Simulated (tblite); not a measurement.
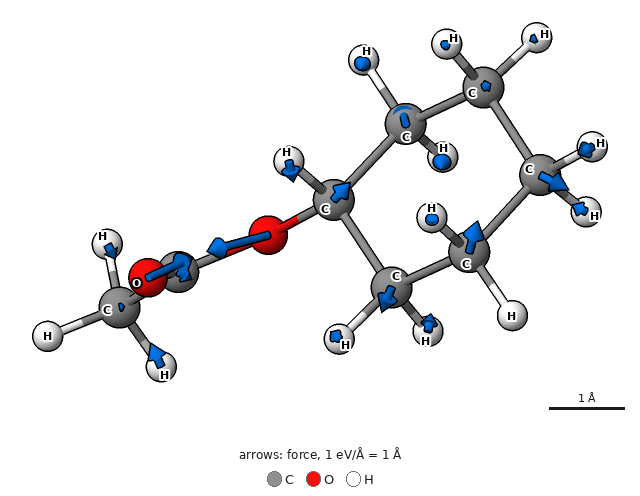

Starting geometry of C8H14O2 with the computed forces as blue arrows. The picture is a ball-and-stick view, seen from a free direction.

Method: GFN2-xTB geometry optimisation, gas phase in tblite 0.8.0. 

**Is this structure relaxed? If not, where do the atoms go?**

It isn't relaxed: the largest force vector, on an O atom, is 1.18 eV/Å. The final displacements follow the starting forces only in part (cosine between the two patterns 0.33). Over 39 geometry steps the energy falls by 1.79 kcal/mol. The largest move after the best rigid fit is that of an H atom, 0.082 Å. Largest moves by element: H 0.082 Å, O 0.059 Å, C 0.025 Å. Among the contacts that change: C–O 1.359 → 1.334 Å, C–H 1.107 → 1.098 Å, C–C 1.517 → 1.525 Å, C–O 1.209 → 1.203 Å. Bond angles that change, for instance: H–C–H 104.3° → 108.0°, H–C–H 105.2° → 108.3°, C–C–H 108.3° → 110.6°.
